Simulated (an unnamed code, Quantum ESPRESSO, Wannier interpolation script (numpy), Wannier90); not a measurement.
# free-standing triangular Rh monolayer, spacing 3.288 A: intrinsic Hall effects, part 2 of 3

How large a transverse current does the Berry curvature of free-standing triangular Rh monolayer, spacing 3.288 A drive, and how does it follow the filling?

Quantum ESPRESSO and Wannier90; PBE, plane waves, spinors with spin–orbit coupling; Wannier interpolation.

So far. Step 2 (Self-consistent run): The run ends ferromagnetic, in the typed pattern.

### 7. Check of the interpolation

Level of this step: PBE plane-wave DFT on spinors with spin-orbit coupling, PseudoDojo norm-conserving fully relativistic potentials; Wannier interpolation (Wannier90).

Before any sum the model is held against the path.

w.win reads:

```
(the same file with)
geninterp = true
```

On the command line:

```
$ OMP_NUM_THREADS=1 postw90.x w > geninterp.out
```

Log:

```text
[excerpt: banners, tables of k-points and intermediate centres left out]
                                    SYSTEM
                                    ------
                              Lattice Vectors (Ang)
                    a_1     3.288000   0.000000   0.000000
                    a_2    -1.644000   2.847492   0.000000
                    a_3     0.000000   0.000000  14.000000
                   Unit Cell Volume:     131.07575  (Ang^3)
                        Reciprocal-Space Vectors (Ang^-1)
                    b_1     1.910944   1.103284  -0.000000
                    b_2     0.000000   2.206568   0.000000
                    b_3     0.000000  -0.000000   0.448799
 *----------------------------------------------------------------------------*
 |   Site       Fractional Coordinate          Cartesian Coordinate (Ang)     |
 +----------------------------------------------------------------------------+
 | rh   1   0.00000   0.00000   0.50000   |    0.00000   0.00000   7.00000    |
 *----------------------------------------------------------------------------*
 *-------------------------------- POSTW90 -----------------------------------*
 |  Number of Wannier Functions               :                18             |
 |  Number of electrons per state             :                 1             |
 |  Scissor shift applied to conduction bands :             0.000             |
 |  Number of valence bands                   :       not defined             |
 |  Fermi energy (eV)                         :             0.000             |
 |  Output verbosity (1=low, 5=high)          :                 1             |
 |  Timing Level (1=low, 5=high)              :                 1             |
 |  Optimisation (0=memory, 3=speed)          :                 3             |
[... cut ...]
 *----------------------------------------------------------------------------*
 *----------------------------------------------------------------------------*
 *------------------------Generic Band Interpolation--------------------------*
 |  Compute Properties at given k-points      :                 T             |
 |  Calculate band gradients                  :                 F             |
 |  Write data into a single file             :                 T             |
 *----------------------------------------------------------------------------*
 *---------------------------------- K-MESH ----------------------------------*
 +----------------------------------------------------------------------------+
 |                    Distance to Nearest-Neighbour Shells                    |
 |                    ------------------------------------                    |
 |          Shell             Distance (Ang^-1)          Multiplicity         |
 |          -----             -----------------          ------------         |
 +----------------------------------------------------------------------------+
 | The b-vectors are chosen automatically                                     |
 | The following shells are used:                       1,  2                 |
 +----------------------------------------------------------------------------+
 |                        Shell   # Nearest-Neighbours                        |
 |                        -----   --------------------                        |
 |                          1               6                                 |
 |                          2               2                                 |
 +----------------------------------------------------------------------------+
 | Completeness relation is fully satisfied [Eq. (B1), PRB 56, 12847 (1997)]  |
 +----------------------------------------------------------------------------+
 |                  b_k Vectors (Ang^-1) and Weights (Ang^2)                  |
 |                  ----------------------------------------                  |
 |            No.         b_k(x)      b_k(y)      b_k(z)        w_b           |
 |            ---        --------------------------------     --------        |
 +----------------------------------------------------------------------------+
 |                           b_k Directions (Ang^-1)                          |
 |                           -----------------------                          |
 |            No.           x           y           z                         |
 |            ---        --------------------------------                     |
 +----------------------------------------------------------------------------+
 Reading restart information from file w.chk :
 written on   at 19:45:05 ... done
 *---------------------------------------------------------------------------*
 |                      Generic Band Interpolation routines                  |
 *---------------------------------------------------------------------------*
 |                                All done.                                  |
 *---------------------------------------------------------------------------*
 All done: postw90 exiting
```

Wannier model against the run's bands. The electronic bands at the labelled points (eV, zero at the Fermi level; # counts the bands kept):

```csv
point,#6,#7,#8,#9,#10,#11,#12,#13
Γ,-0.99,-0.84,-0.53,-0.31,-0.10,0.07,0.26,1.93
M,-1.03,-0.28,-0.01,0.34,0.87,2.81,2.93,4.03
K,-0.70,-0.66,-0.55,-0.44,0.35,4.85,5.51,5.78
Γ,-0.99,-0.84,-0.53,-0.31,-0.10,0.07,0.26,1.93
```

The same for DFT:

```csv
point,#6,#7,#8,#9,#10,#11,#12,#13
Γ,-0.99,-0.84,-0.53,-0.31,-0.10,0.07,0.26,1.93
M,-1.02,-0.28,-0.01,0.35,0.87,2.67,2.77,3.98
K,-0.71,-0.65,-0.55,-0.43,0.35,4.69,5.34,5.43
Γ,-0.99,-0.84,-0.53,-0.31,-0.10,0.07,0.26,1.93
```

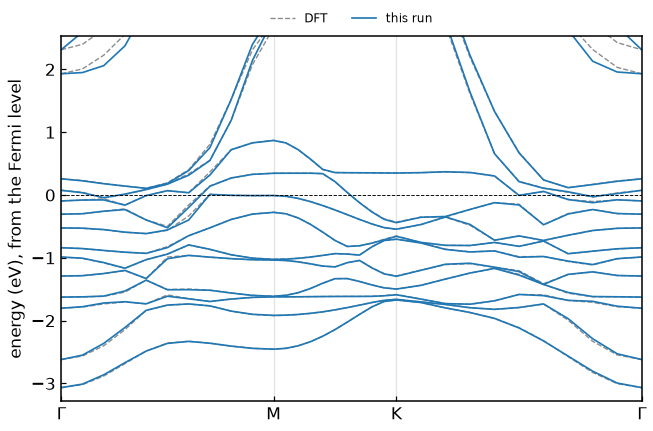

Electronic bands along the path; dashed: DFT.

Numbers from this step:

```yaml
miss_along_the_path_near_the_fermi_energy_r_m_s: 0.0085 eV
miss_along_the_path_near_the_fermi_energy_largest: 0.0645 eV
```

### 8. Hall conductivity by postw90

postw90 sums the same curvature point by point at zero temperature, here on a coarse mesh as a check of size and sign.

w.win reads:

```
(the same file with)
berry = true
berry_task = ahc
berry_kmesh = 55 55 1
berry_curv_adpt_kmesh = 5
berry_curv_adpt_kmesh_thresh = 100
fermi_energy_min = -2.9756
fermi_energy_max = -0.9756
fermi_energy_step = 0.1
```

On the command line:

```
$ OMP_NUM_THREADS=1 mpirun -n 2 postw90.x w > ahc.out
```

Log:

```text
[excerpt: banners, tables of k-points and intermediate centres left out]
                                    SYSTEM
                                    ------
                              Lattice Vectors (Ang)
                    a_1     3.288000   0.000000   0.000000
                    a_2    -1.644000   2.847492   0.000000
                    a_3     0.000000   0.000000  14.000000
                   Unit Cell Volume:     131.07575  (Ang^3)
                        Reciprocal-Space Vectors (Ang^-1)
                    b_1     1.910944   1.103284  -0.000000
                    b_2     0.000000   2.206568   0.000000
                    b_3     0.000000  -0.000000   0.448799
 *----------------------------------------------------------------------------*
 |   Site       Fractional Coordinate          Cartesian Coordinate (Ang)     |
 +----------------------------------------------------------------------------+
 | rh   1   0.00000   0.00000   0.50000   |    0.00000   0.00000   7.00000    |
 *----------------------------------------------------------------------------*
 *-------------------------------- POSTW90 -----------------------------------*
 |  Number of Wannier Functions               :                18             |
 |  Number of electrons per state             :                 1             |
 |  Scissor shift applied to conduction bands :             0.000             |
 |  Number of valence bands                   :       not defined             |
 |  Fermi energy     :      21 steps from   -2.976 to   -0.976 eV             |
 |  Output verbosity (1=low, 5=high)          :                 1             |
 |  Timing Level (1=low, 5=high)              :                 1             |
 |  Optimisation (0=memory, 3=speed)          :                 3             |
[... cut ...]
 ==========     0.0000    -0.0000   -13.5722
 Fermi energy (ev):   -1.9756
  Points triggering refinement:    6( 0.20%)
 AHC (S/cm)       x          y          z
 ==========    -0.0000     0.0000  -115.5066
 Fermi energy (ev):   -1.8756
  Points triggering refinement:    0( 0.00%)
 AHC (S/cm)       x          y          z
 ==========    -0.0000    -0.0000   181.9140
 Fermi energy (ev):   -1.7756
  Points triggering refinement:    0( 0.00%)
 AHC (S/cm)       x          y          z
 ==========    -0.0000    -0.0000    81.0040
 Fermi energy (ev):   -1.6756
  Points triggering refinement:    0( 0.00%)
 AHC (S/cm)       x          y          z
 ==========    -0.0000    -0.0000   254.3636
 Fermi energy (ev):   -1.5756
  Points triggering refinement:   12( 0.40%)
 AHC (S/cm)       x          y          z
 ==========    -0.0000    -0.0000   359.0218
 Fermi energy (ev):   -1.4756
  Points triggering refinement:    6( 0.20%)
 AHC (S/cm)       x          y          z
 ==========     0.0000    -0.0000   302.6753
 Fermi energy (ev):   -1.3756
  Points triggering refinement:    6( 0.20%)
 AHC (S/cm)       x          y          z
 ==========     0.0000    -0.0000   224.3321
 Fermi energy (ev):   -1.2756
  Points triggering refinement:    6( 0.20%)
 AHC (S/cm)       x          y          z
 ==========     0.0000    -0.0000   158.2827
 Fermi energy (ev):   -1.1756
  Points triggering refinement:    0( 0.00%)
 AHC (S/cm)       x          y          z
 ==========     0.0000    -0.0000   142.4087
 Fermi energy (ev):   -1.0756
  Points triggering refinement:    0( 0.00%)
 AHC (S/cm)       x          y          z
 ==========     0.0000    -0.0000    97.0941
 Fermi energy (ev):   -0.9756
  Points triggering refinement:    0( 0.00%)
 AHC (S/cm)       x          y          z
 ==========     0.0000    -0.0000    80.5302
 All done: postw90 exiting
```

T = 0 K, mesh [55, 55, 1]. Anomalous Hall conductivity, xy against shift of the Fermi energy, zero at the Fermi energy typed for the model:

```csv
shift of the Fermi energy (eV),"anomalous Hall conductivity, xy (e²/h)"
-1.000,-2.73
-0.900,-2.66
-0.800,-3.35
-0.700,-2.22
-0.600,-2.58
-0.500,-1.58
-0.400,-1.01
-0.300,-0.905
-0.200,-0.455
-0.100,-0.049
0.000,-0.417
0.100,0.657
0.200,0.293
0.300,0.919
0.400,1.30
0.500,1.09
0.600,0.811
0.700,0.572
0.800,0.515
0.900,0.351
1.000,0.291
```

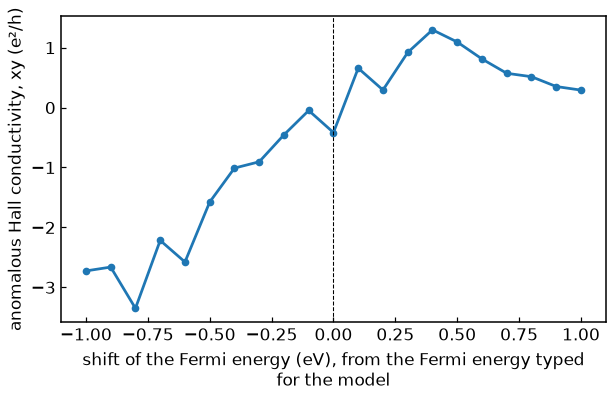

Anomalous Hall conductivity, xy against shift of the Fermi energy.

The scan is centred on the Fermi energy typed for the model. At zero temperature and on this coarse mesh it is a rough check: at zero shift it gives -0.417 against 0.708 from the script's dense sum, whose Fermi energy is moved by +27 meV, the other sign, so this small value isn't confirmed.

(Part 2 of 3 ends here.)

[Logs and program files are shortened in this print: banners, set-up blocks, solver, clock and traceback lines can be left out without a mark of their own.]

[Logs are printed without paths, hosts, clocks, repeated set-up lines and the standing remarks that a program may print on its own settings, such as how far it seeks lower states.]

[Hosts, paths, dates, database ids (printed as entryN), source tags and the programs' standing remarks are cut or masked in the printed files.]

[Where a cell is said to come from a database of computed structures, the database is the Materials Project.]

[Lattice constants of own cells that a recipe calls measured were typed without a cited source.]

[This study's Quantum ESPRESSO runs used version 7.5.]
